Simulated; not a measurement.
# Offsets and T(E) for GaN/AlN, part 3 of 5

Is the second crystal in GaN/AlN a barrier for electrons, for holes, or both? The lead is GaN zinc blende(001) and the layer set into it AlN zinc blende(001), on a common net of side 3.217 Å (+0.0 % and +3.4 % against typed lattice constants near PBE's). Layer spacings come from each crystal relaxed along the normal on that net, and the joins take bond lengths estimated from both crystals. The first steps treat the bulk crystals alone. PBEsol has lattice constants of its own, so the true strain differs. A measured valence offset exists (0.60 eV, GaN higher) and is compared at the end.

PBEsol DFT, plane waves, PAW files (the session's first sound run).

So far, slowest decay in the lead, at its filling level (Å⁻¹): step 6 (T(E) of the stack, stack GaN 16 / AlN 2, barrier thickness …) 0.122.

## 7. T(E) of the stack, stack GaN 16 / AlN 4, barrier thickness 4.19 Å

Level of this step: PBEsol DFT, plane waves, PAW files; ballistic transmission by layer matching, the first crystal as both leads.

System of this step: GaN (16) / AlN (4). The cell holds 20 atoms: 10 N, 8 Ga and 2 Al. Cell: a = 3.217 Å, b = 3.217 Å, c = 21.932 Å, α = 90.0°, β = 90.0°, γ = 90.0°. Regions: 0: GaN, 16 atoms (8 N and 8 Ga); 1: AlN, 4 atoms (2 N and 2 Al). The structure's axis is c.

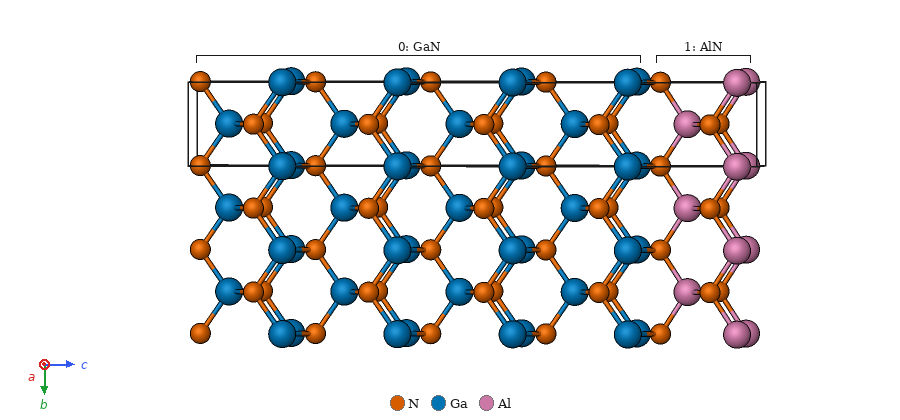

The cell of this step (nitrogen orange, gallium blue, aluminium pink). 1×3×1 cells are drawn. Some periodic images of atoms are drawn too.

A thicker layer on the same net, with the same lead.

input.yaml

```yaml
crystal:
  lattice:
    - [3.217, 0.0, 0.0]
    - [0.0, 3.217, 0.0]
    - [0.0, 0.0, 21.9322167786]
  atoms:
    - { symbol: "N", position: [0.5, 0.0, 0.0] }
    - { symbol: Ga, position: [0.5, 0.5, 0.050623275] }
    - { symbol: "N", position: [0.0, 0.5, 0.10124655] }
    - { symbol: Ga, position: [0.0, 0.0, 0.1518698251] }
    - { symbol: "N", position: [0.5, 0.0, 0.2024931001] }
    - { symbol: Ga, position: [0.5, 0.5, 0.2531163751] }
    - { symbol: "N", position: [0.0, 0.5, 0.3037396501] }
    - { symbol: Ga, position: [0.0, 0.0, 0.3543629252] }
    - { symbol: "N", position: [0.5, 0.0, 0.4049862002] }
    - { symbol: Ga, position: [0.5, 0.5, 0.4556094752] }
    - { symbol: "N", position: [0.0, 0.5, 0.5062327502] }
    - { symbol: Ga, position: [0.0, 0.0, 0.5568560252] }
    - { symbol: "N", position: [0.5, 0.0, 0.6074793003] }
    - { symbol: Ga, position: [0.5, 0.5, 0.6581025753] }
    - { symbol: "N", position: [0.0, 0.5, 0.7087258503] }
    - { symbol: Ga, position: [0.0, 0.0, 0.7593491253] }
    - { symbol: "N", position: [0.5, 0.0, 0.8088361364] }
    - { symbol: Al, position: [0.5, 0.5, 0.8563350371] }
    - { symbol: "N", position: [0.0, 0.5, 0.9038339378] }
    - { symbol: Al, position: [0.0, 0.0, 0.9513328385] }
kpoints:
  mp_grid: { grid: [8, 8, 1] }
scf:
  occupations: { method: fixed }
  max_iter: 120
hamiltonian:
  xc: pbesol
output:
  eigenvalues: true
  transmission:
    leads: [[7, 9]]
    kpoints: [[0.0, 0.0]]
    e_range: [-1.5, 3.6]
    de: 0.06
  write_potential: true
  write_density: true
  volumetric_format: npy
  elf: true
```

The run is started by

```
dft run input.yaml --threads 4 --pin off --max-ram 10240MiB --backend cpu --events-out ev --progress --plain --runs-dir out
```

Numbers of over 12 decimals in the logs are rounded to 6 here.

What it wrote:

```text
[...]
Crystal: 20 atoms, lattice volume = 226.978 Å³
Basis set: ecut = 420 eV, 4457 PW (Γ)
Bands: 100, of which v1, the nominal top of the filled ones, is band 80 counted from 1 (79 counted from 0)
Symmetry: 4 space group operations
[...]
k-points: 25 of 64
[...]
SCF iter   1: F=—  HF=-34794.460387 eV  |F-HF|=—  |Δ(HF+E_count)|=         —  Δρ=1.18e-2  dr2=3.30e-1  ethr=1.77e-3  ⟨swp⟩=4.8  Hψ=7858  notcnv=0  defer=430
[...]
SCF iter   8: F=-34794.366601 eV  HF=-34794.366601 eV  |F-HF|=5.25e-9  |Δ(HF+E_count)|=   2.63e-8  Δρ=2.16e-6  dr2=6.76e-9  ethr=6.25e-11  ⟨swp⟩=12.8  Hψ=10133  notcnv=0
SCF 1 converged in 8 iterations: F = -34794.366601 eV  dr2 = 6.76e-9
[...]
transmission: 3 of 28 steps passed
transmission: 11 of 28 steps passed
[...]
transmission: 28 of 28 steps passed
SCF converged after 8 iterations
Free energy (F): -34794.366601 eV
[...]
Internal energy: -34794.366601 eV  (E = F + TS)
E sigma→0 (E₀):  -34794.366601 eV
Fermi energy:    9.024755 eV
[...]
--- Band table (eV; the first three rows and the last of 25) ---
  k-point 0: bands = [... 76 lower, 8.6844, 8.9541, 8.9557, 9.0248, 10.8821, 11.9070, 11.9326, 12.1999, ... 16 higher]
  k-point 1: bands = [... 76 lower, 8.6569, 8.7822, 8.8702, 8.9072, 11.7121, 12.2813, 12.4545, 12.5539, ... 16 higher]
  k-point 2: bands = [... 76 lower, 8.4829, 8.5152, 8.5621, 8.7438, 12.9093, 12.9905, 13.2307, 13.4555, ... 16 higher]
  k-point 24: bands = [... 76 lower, 6.4645, 6.4743, 6.4786, 6.4942, 12.0571, 12.1522, 12.9244, 13.0679, ... 16 higher]
--- Transmission ---
  basis      : 89 plane waves across, 28 finite elements along
  points     : 1, as listed
[...]
channels       : 0.000000e0 a spin
[...]
slowest decay  : 0.1225 /Å at (0.0000, 0.0000)
  junction   : crystal 0 to crystal 0, 9.95 to 29.66 Å
    transmission   : 0.000000e0 a spin
[...]
```

Elapsed: 18 s, on 4 threads of Arm Neoverse V2, shared host; peak memory 0.97 GiB.

This step gave:

```yaml
free_energy: -34794.3666 eV
fermi_energy: 9.025 eV
gap_on_the_k_mesh: 1.857 eV
potential_step_in_the_lower_lead: 1.5 meV
```

One spin. Transmission, mean over the listed wavevectors against energy, zero at the highest filled level on the SCF mesh:

```
energy (eV)  transmission, mean over the listed wavevectors
    -1.5000                                            2.13
    -1.2600                                            1.75
    -1.0200                                            1.42
    -0.7800                                            1.16
    -0.4800                                           0.898
    -0.2400                                           0.712
     0.0000                                           0.435
     0.2400                                               0
     0.4800                                               0
     0.7200                                               0
     1.0200                                               0
     1.2600                                               0
     1.5000                                               0
     1.7400                                           0.151
     1.9800                                           0.431
     2.2200                                           0.554
     2.5200                                           0.646
     2.7600                                           0.699
     3.0000                                           0.741
     3.2400                                            1.12
     3.4800                                            1.58
```

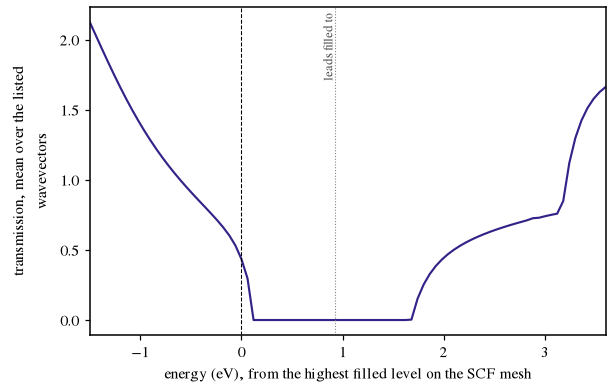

Transmission, mean over the listed wavevectors, plotted against energy.

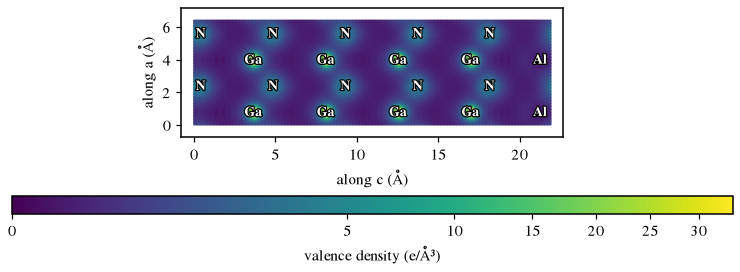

Valence density in the ca plane at fractional y = 0.000, with atoms of N and Ga and Al within 0.2 Å of it. It is the smooth field of the valence electrons, not physical close to the nuclei. The map starts off the cell's origin, so that atoms lie inside it. The colour scale is stretched toward low values.

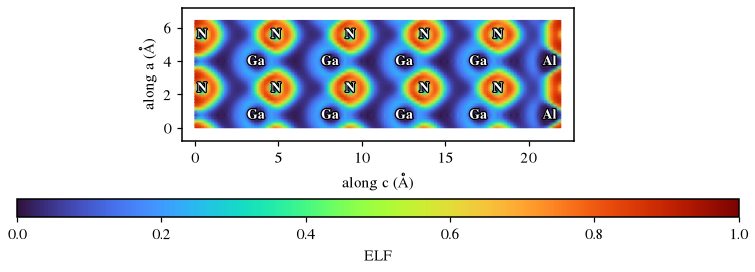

ELF in the ca plane at fractional y = 0.000, with atoms of N and Ga and Al within 0.2 Å of it. It is the smooth field of the valence electrons, not physical close to the nuclei. The map starts off the cell's origin, so that atoms lie inside it.

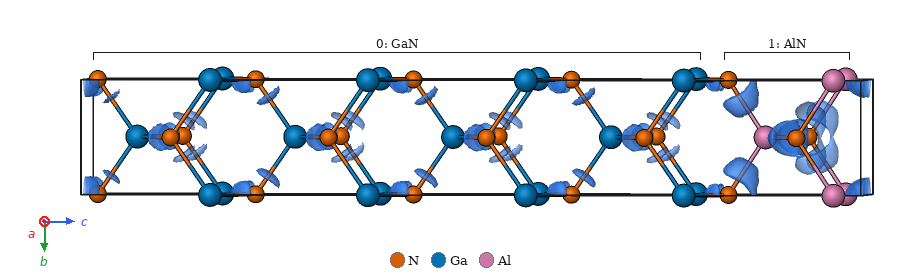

Surface of ELF = 0.82.

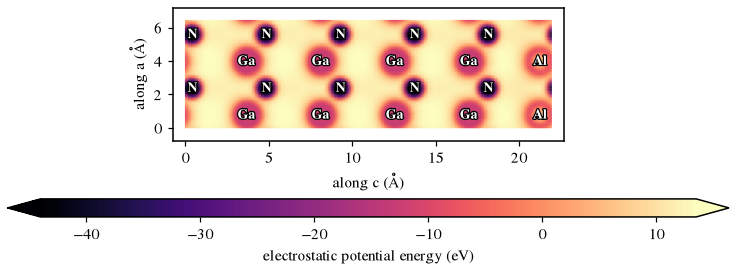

Electrostatic potential energy in the ca plane at fractional y = 0.000, with atoms of N and Ga and Al within 0.2 Å of it. With pseudopotentials it is smooth inside the atoms' cores, unlike the true potential. The map starts off the cell's origin, so that atoms lie inside it.

At the listed wavevectors the lead's channels close after +0.06 eV and open again at +1.68 eV (grid energies). At +1.88 eV, 0.2 eV over the upper of these grid energies, the mean transmission is 0.35, and at -0.14 eV it is 0.62. In the worse lead the potential repeats within 1.5 meV, which the program lets pass.

## 8. Transmission through the layer, stack GaN 16 / AlN 8, barrier thickness 8.36 Å

System of this step: GaN (16) / AlN (8). The cell holds 24 atoms: 12 N, 8 Ga and 4 Al. Its edges and angles: a = 3.217 Å, b = 3.217 Å, c = 26.099 Å, α = 90.0°, β = 90.0°, γ = 90.0°. Regions: 0: GaN, 16 atoms (8 N and 8 Ga); 1: AlN, 8 atoms (4 N and 4 Al). The structure's axis is c.

A thicker layer on the same net, with the same lead.

input.yaml

```yaml
crystal:
  lattice:
    - [3.217, 0.0, 0.0]
    - [0.0, 3.217, 0.0]
    - [0.0, 0.0, 26.0992415273]
  atoms:
    - { symbol: "N", position: [0.5, 0.0, 0.0] }
    - { symbol: Ga, position: [0.5, 0.5, 0.0425407244] }
    - { symbol: "N", position: [0.0, 0.5, 0.0850814489] }
    - { symbol: Ga, position: [0.0, 0.0, 0.1276221733] }
    - { symbol: "N", position: [0.5, 0.0, 0.1701628977] }
    - { symbol: Ga, position: [0.5, 0.5, 0.2127036222] }
    - { symbol: "N", position: [0.0, 0.5, 0.2552443466] }
    - { symbol: Ga, position: [0.0, 0.0, 0.2977850711] }
    - { symbol: "N", position: [0.5, 0.0, 0.3403257955] }
    - { symbol: Ga, position: [0.5, 0.5, 0.3828665199] }
    - { symbol: "N", position: [0.0, 0.5, 0.4254072444] }
    - { symbol: Ga, position: [0.0, 0.0, 0.4679479688] }
    - { symbol: "N", position: [0.5, 0.0, 0.5104886932] }
    - { symbol: Ga, position: [0.5, 0.5, 0.5530294177] }
    - { symbol: "N", position: [0.0, 0.5, 0.5955701421] }
    - { symbol: Ga, position: [0.0, 0.0, 0.6381108666] }
    - { symbol: "N", position: [0.5, 0.0, 0.6796967438] }
    - { symbol: Al, position: [0.5, 0.5, 0.7196119339] }
    - { symbol: "N", position: [0.0, 0.5, 0.759527124] }
    - { symbol: Al, position: [0.0, 0.0, 0.7994423141] }
    - { symbol: "N", position: [0.5, 0.0, 0.8393575042] }
    - { symbol: Al, position: [0.5, 0.5, 0.8792726943] }
    - { symbol: "N", position: [0.0, 0.5, 0.9191878844] }
    - { symbol: Al, position: [0.0, 0.0, 0.9591030745] }
kpoints:
  mp_grid: { grid: [8, 8, 1] }
scf:
  occupations: { method: fixed }
  max_iter: 120
hamiltonian:
  xc: pbesol
output:
  eigenvalues: true
  transmission:
    leads: [[7, 9]]
    kpoints: [[0.0, 0.0]]
    e_range: [-1.5, 3.6]
    de: 0.06
  write_potential: true
  write_density: true
  volumetric_format: npy
```

What it wrote:

```text
[...]
Crystal: 24 atoms, lattice volume = 270.103 Å³
Basis set: ecut = 420 eV, 5295 PW (Γ)
Bands: 112, of which v1, the nominal top of the filled ones, is band 88 counted from 1 (87 counted from 0)
Symmetry: 4 space group operations
[...]
k-points: 25 of 64
[...]
k-point 24: bands = [... 84 lower, 6.2576, 6.2661, 6.2713, 6.2923, 11.6045, 11.7077, 12.4753, 12.5000, ... 20 higher]
--- Transmission ---
  basis      : 89 plane waves across, 33 finite elements along
  points     : 1, as listed
[...]
channels       : 0.000000e0 a spin
[...]
slowest decay  : 0.1225 /Å at (0.0000, 0.0000)
  junction   : crystal 0 to crystal 0, 9.95 to 33.83 Å
    transmission   : 0.000000e0 a spin
[...]
[key lines of the parts left out:]
SCF converged after 8 iterations
Free energy (F): -36606.099303 eV
Fermi energy:    8.713872 eV
```

Wall time 25 s (4 threads); peak memory 1.2 GiB; 95 s of CPU time.

One spin. Transmission, mean over the listed wavevectors against energy, zero at the highest filled level on the SCF mesh:

| energy (eV) | transmission, mean over the listed wavevectors |
| --- | --- |
| -1.500 | 2.42 |
| -1.260 | 2.70 |
| -1.020 | 1.17 |
| -0.480 | 0.288 |
| 0.000 | 0.125 |
| 0.480 | 0 |
| 1.020 | 0 |
| 1.500 | 0 |
| 1.980 | 0.0703 |
| 2.520 | 0.227 |
| 2.640 | 0.765 |
| 3.000 | 0.398 |
| 3.480 | 1.67 |

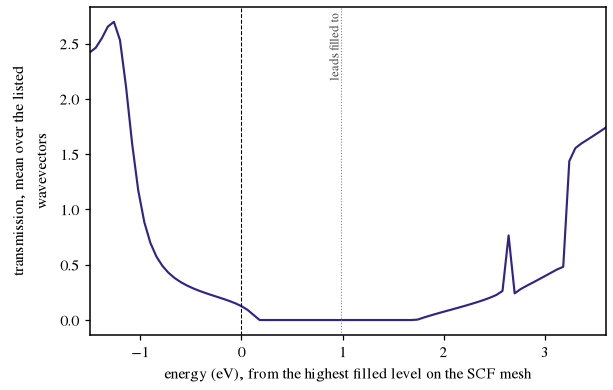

Transmission, mean over the listed wavevectors against energy.

At the listed wavevectors the lead's channels close after +0.12 eV and open again at +1.74 eV (grid energies). At +1.94 eV, 0.2 eV over the upper of these grid energies, the mean transmission is 0.060, and at -0.08 eV it is 0.16. In the worse lead the potential repeats within 1.3 meV, which the program lets pass.

## 9. T(E) of the stack, stack GaN 16 / AlN 10, barrier thickness 10.44 Å

System of this step: GaN (16) / AlN (10). The cell holds 26 atoms: 13 N, 8 Ga and 5 Al. Cell: a = 3.217 Å, b = 3.217 Å, c = 28.274 Å, α = 86.7°, β = 86.7°, γ = 90.0°. Regions: 0: GaN, 16 atoms (8 N and 8 Ga); 1: AlN, 10 atoms (5 N and 5 Al). The structure's axis is c.

A thicker layer on the same net, with the same lead.

input.yaml

```yaml
crystal:
  lattice:
    - [3.217, 0.0, 0.0]
    - [0.0, 3.217, 0.0]
    - [1.6085, 1.6085, 28.1827539017]
  atoms:
    - { symbol: "N", position: [0.5, 0.0, 0.0] }
    - { symbol: Ga, position: [0.4803021265, 0.4803021265, 0.039395747] }
    - { symbol: "N", position: [-0.039395747, 0.460604253, 0.078791494] }
    - { symbol: Ga, position: [-0.0590936205, -0.0590936205, 0.1181872409] }
    - { symbol: "N", position: [0.421208506, -0.078791494, 0.1575829879] }
    - { symbol: Ga, position: [0.4015106326, 0.4015106326, 0.1969787349] }
    - { symbol: "N", position: [-0.1181872409, 0.3818127591, 0.2363744819] }
    - { symbol: Ga, position: [-0.1378851144, -0.1378851144, 0.2757702288] }
    - { symbol: "N", position: [0.3424170121, -0.1575829879, 0.3151659758] }
    - { symbol: Ga, position: [0.3227191386, 0.3227191386, 0.3545617228] }
    - { symbol: "N", position: [-0.1969787349, 0.3030212651, 0.3939574698] }
    - { symbol: Ga, position: [-0.2166766084, -0.2166766084, 0.4333532167] }
    - { symbol: "N", position: [0.2636255181, -0.2363744819, 0.4727489637] }
    - { symbol: Ga, position: [0.2439276446, 0.2439276446, 0.5121447107] }
    - { symbol: "N", position: [-0.2757702288, 0.2242297712, 0.5515404577] }
    - { symbol: Ga, position: [-0.2954681023, -0.2954681023, 0.5909362047] }
    - { symbol: "N", position: [0.1852761525, -0.3147238475, 0.629447695] }
    - { symbol: Al, position: [0.1667939951, 0.1667939951, 0.6664120098] }
    - { symbol: "N", position: [-0.3516881623, 0.1483118377, 0.7033763246] }
    - { symbol: Al, position: [-0.3701703197, -0.3701703197, 0.7403406394] }
    - { symbol: "N", position: [0.1113475229, -0.3886524771, 0.7773049542] }
    - { symbol: Al, position: [0.0928653655, 0.0928653655, 0.814269269] }
    - { symbol: "N", position: [-0.4256167919, 0.0743832081, 0.8512335838] }
    - { symbol: Al, position: [-0.4440989493, -0.4440989493, 0.8881978986] }
    - { symbol: "N", position: [0.0374188933, -0.4625811067, 0.9251622134] }
    - { symbol: Al, position: [0.0189367359, 0.0189367359, 0.9621265282] }
kpoints:
  mp_grid: { grid: [8, 8, 1] }
scf:
  occupations: { method: fixed }
  max_iter: 120
hamiltonian:
  xc: pbesol
output:
  eigenvalues: true
  transmission:
    leads: [[7, 9]]
    kpoints: [[0.0, 0.0]]
    e_range: [-1.5, 3.6]
    de: 0.06
  write_potential: true
  write_density: true
  volumetric_format: npy
```

What it wrote:

```text
[...]
Crystal: 26 atoms, lattice volume = 291.666 Å³
Basis set: ecut = 420 eV, 5699 PW (Γ)
Bands: 118, of which v1, the nominal top of the filled ones, is band 92 counted from 1 (91 counted from 0)
Symmetry: 1 space group operations
k-points: 34 of 64 (time reversal used)
[...]
k-point 33: bands = [... 88 lower, 6.1640, 6.1700, 6.1935, 6.1959, 11.4734, 11.5232, 12.0156, 12.2658, ... 22 higher]
--- Transmission ---
  basis      : 89 plane waves across, 38 finite elements along
  points     : 1, as listed
[...]
channels       : 0.000000e0 a spin
[...]
slowest decay  : 0.1221 /Å at (0.0000, 0.0000)
  junction   : crystal 0 to crystal 0, 9.95 to 35.91 Å
    transmission   : 0.000000e0 a spin
[...]
[key lines of the parts left out:]
SCF converged after 8 iterations
Free energy (F): -37511.964759 eV
Fermi energy:    8.597690 eV
```

Run time: 39 s. Hardware: 4 threads; peak memory 1.5 GiB; 2.5 min of CPU time.

At the listed wavevectors the lead's channels close after +0.12 eV and open again at +1.80 eV (grid energies). At +2.00 eV, 0.2 eV over the upper of these grid energies, the mean transmission is 0.026, and at -0.08 eV it is 0.081. In the worse lead the potential repeats within 1.2 meV, which the program lets pass.

(Part 3 of 5 ends here.)

[Logs are printed without paths, hosts, clocks, repeated set-up lines and the standing remarks that a program may print on its own settings, such as how far it seeks lower states.]

[Hosts, paths, dates, database ids (printed as entryN), source tags and the programs' standing remarks are cut or masked in the printed files.]
